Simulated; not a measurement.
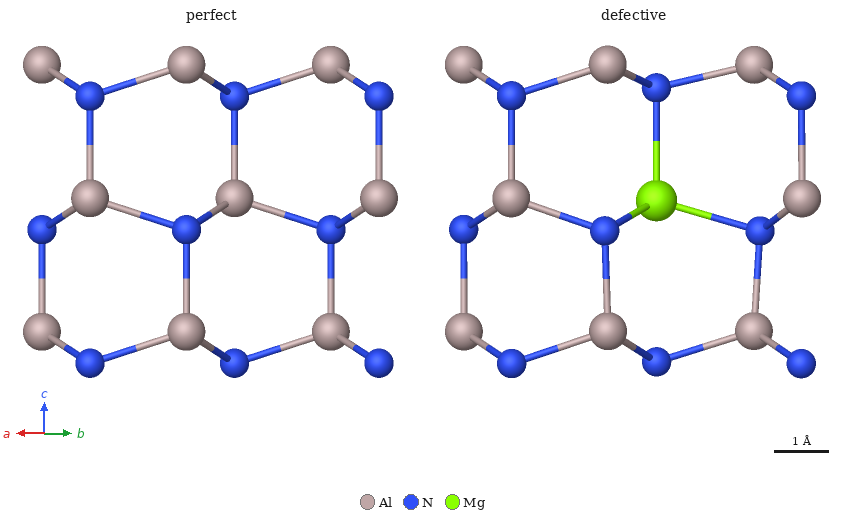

Left: perfect AlN. Right: the same region with one point defect, after relaxing the atoms in a supercell of 288 sites. The picture is a ball-and-stick view of the atoms within 4.6 Å of one point, in a slice 5.0 Å thick across the line of sight, seen along [110].

Method: DFT, PBEsol, PAW, plane waves. (plane-wave cutoff 420 eV; k-point mesh 1 × 1 × 1; mesh shifted by (0.25, 0.25, 0.25); collinear spin) Fermi-Dirac smearing of 0.01 eV. The axes drawn are those of the host's conventional cell.

What kind of defect was made?

Answer. An aluminium atom is replaced by magnesium.

The charge state of the cell is 0.

How does the lattice respond?

Answer. In the host the Al atom has 4 N at 1.89 to 1.90 Å; the Mg atom ends with 4 N at 2.01 to 2.11 Å. Of the host's atoms, a nitrogen atom moves furthest from its site, by 0.16 Å. The cell's net moment is 1.00 μB.

The run behind this (288 atoms in its input, 2 SCF iterations) took 31 s of wall time on one NVIDIA GB200 GPU, with 8 threads of Arm Neoverse V2. The machine was shared, and the program was a development build.
